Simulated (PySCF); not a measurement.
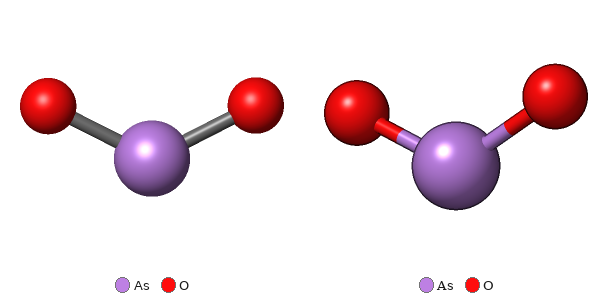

The same structure drawn twice, from different directions.

State: neutral, doublet.

Description:

Formula AsO2. This geometry has C2v symmetry. It is an open-shell species. Coordination: 1 As bent.

The parts below concern this one geometry. Atoms keep their numbers from picture to picture. The geometry was computed by an optimisation with PBE0/def2-TZVP.

### Geometry

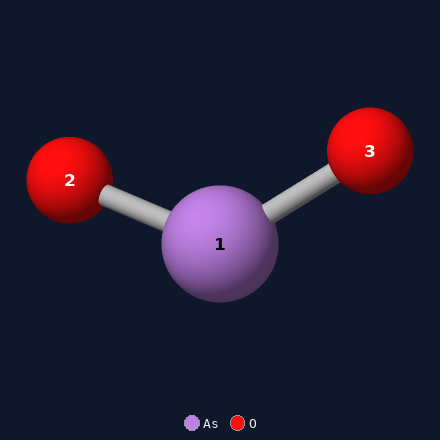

List the bonds and their lengths.

```json
{"bond": "As1–O2", "length (Å)": "1.626"}
{"bond": "As1–O3", "length (Å)": "1.626"}
```

### Spin distribution

The questions are on Mulliken spin populations. Level of theory: UKS-based PBE0, As def2-TZVP, O def2-TZVP; non-relativistic; density fitting (PySCF 2.14.0).

Give the Mulliken spin populations atom by atom.

```
atom  value (e)
 As1       0.28
  O2       0.36
  O3       0.36
```

### Electronic properties

Level of theory: UKS-based PBE0, As def2-TZVP, O def2-TZVP; non-relativistic; density fitting (PySCF 2.14.0).

What does the calculation give?

- dipole moment: 2.10 D
- HOMO energy (Kohn–Sham orbital): −8.97 eV
- ⟨S²⟩ of the determinant: 0.761
- mean static polarisability: 32.0 bohr³
- ideal-gas entropy at 298 K (rigid rotor, harmonic): 269.2 J/(mol K)
- harmonic zero-point energy: 12.5 kJ/mol

### Vibrations

Harmonic vibrations computed with UKS-based PBE0, As def2-TZVP, O def2-TZVP; non-relativistic; density fitting (PySCF 2.14.0) at a stationary point of the same level.

Question: How many vibrational modes are there, and where do they lie?

Answer: 3 modes: 282, 894, 917 cm⁻¹.

Mulliken values depend strongly on the basis set.

Cost: the PySCF run behind this (3 atoms in its input) needed 18 s of wall time on 4 threads of Arm Neoverse V2. The host was shared with other jobs, which can slow a run.
